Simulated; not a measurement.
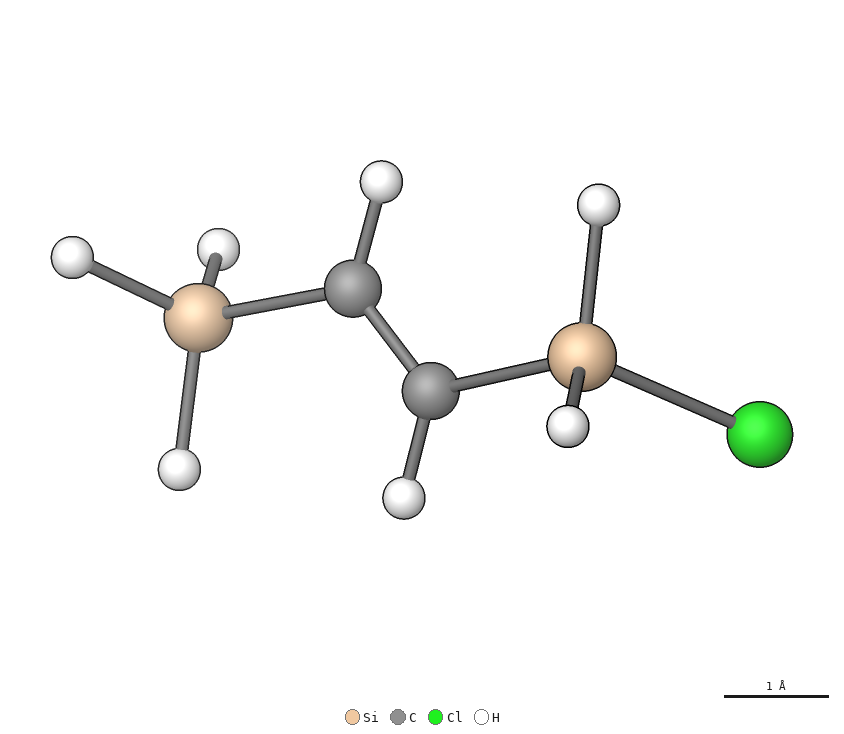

The picture shows the input geometry.

The calculation was set up as follows.

```yaml
crystal:
  periodic: [false, false, false]
  atoms:
    - {symbol: Si, position_ang: [-1.850393, 1.010013, 0.962481]}
    - {symbol: C, position_ang: [-0.187986, 0.238032, 0.609657]}
    - {symbol: C, position_ang: [0.147268, -0.296930, -0.569581]}
    - {symbol: Si, position_ang: [1.804716, -1.070850, -0.866942]}
    - {symbol: Cl, position_ang: [2.783386, -0.082695, -2.386380]}
    - {symbol: H, position_ang: [-2.518988, 0.302637, 2.087403]}
    - {symbol: H, position_ang: [-2.690111, 0.915565, -0.259465]}
    - {symbol: H, position_ang: [-1.684606, 2.436040, 1.351341]}
    - {symbol: H, position_ang: [0.552950, 0.226008, 1.411092]}
    - {symbol: H, position_ang: [-0.581061, -0.285830, -1.381000]}
    - {symbol: H, position_ang: [1.682642, -2.486436, -1.291428]}
    - {symbol: H, position_ang: [2.619184, -0.960653, 0.366920]}
basis:
  gaussian: {orbitals: "6-31G*"}
hamiltonian: {xc: {name: PBE}, dispersion: d3bj}
md: {timestep: 1 fs, n_steps: 50, ensemble: nve, temperature: 1500, initial_velocities: maxwell_boltzmann, seed: 843}
```

Command:

```sh
dft run in.yaml --threads 4 --pin off --events-out ev --progress --plain --max-ram 10444MiB
```

Output (its end):

```
mean field -30447.53831520 eV, -1118.9263950009 hartree, gradient 1.8e-5 eV, S^2 0.000000; 1 other end points of the search recorded, 0 dependent functions left out
the calculation of the forces begins
reference -30447.53835888 eV, -1118.9263966061 hartree; 32, 32 occupied and 69, 69 virtual orbitals, 1277 factors
md step    50: t =    50.00 fs  T =   805.0 K  F+E_penalty+E_count = -30447.84402967 eV  E_kin = 1.040497 eV  conserved = -30446.80353268 eV  (30 SCF iters, 3 dispersion substeps)
Total energy: -30447.84407335 eV, -1118.9376314055 hartree
Atom 0 at    -1.747825     1.173575     0.844163 Å, force    -1.625924    -1.110176     0.110360 eV/Å
Atom 1 at    -0.200729     0.137283     0.477764 Å, force     0.624580     1.329249     1.549783 eV/Å
Atom 2 at     0.160505    -0.753447    -0.445926 Å, force     0.070428    -0.615460    -1.365119 eV/Å
Atom 3 at     1.967349    -1.181568    -0.833973 Å, force    -1.971491    -1.770228    -0.050776 eV/Å
Atom 4 at     2.565294     0.051531    -2.315763 Å, force     0.469139     0.525329    -1.114561 eV/Å
Atom 5 at    -3.130374     0.445517     0.641108 Å, force     1.040271     0.149520     0.169248 eV/Å
Atom 6 at    -2.107233     2.472543     0.251932 Å, force     0.517729     0.456861    -0.852958 eV/Å
Atom 7 at    -1.663222     1.628547     2.243173 Å, force     0.135153    -0.197514     0.633785 eV/Å
Atom 8 at     0.590546     0.409689     1.239646 Å, force    -0.373558    -0.051995    -0.583472 eV/Å
Atom 9 at    -0.579905    -1.059447    -1.178130 Å, force    -0.492606    -0.139407    -0.383958 eV/Å
Atom 10 at     2.083438    -2.719036    -1.281364 Å, force     0.250570     1.464282     0.575857 eV/Å
Atom 11 at     2.461812    -0.583162     0.361167 Å, force     1.355709    -0.040461     1.311810 eV/Å
Dipole moment:     0.100840    -0.224078     0.096134 e Å
```

The calculation finished and met its thresholds.

Time and hardware: the calculation behind this (12 atoms in its input) needed 51 s on 4 threads of Arm Neoverse V2. The host was shared with other jobs. The program was a development build.
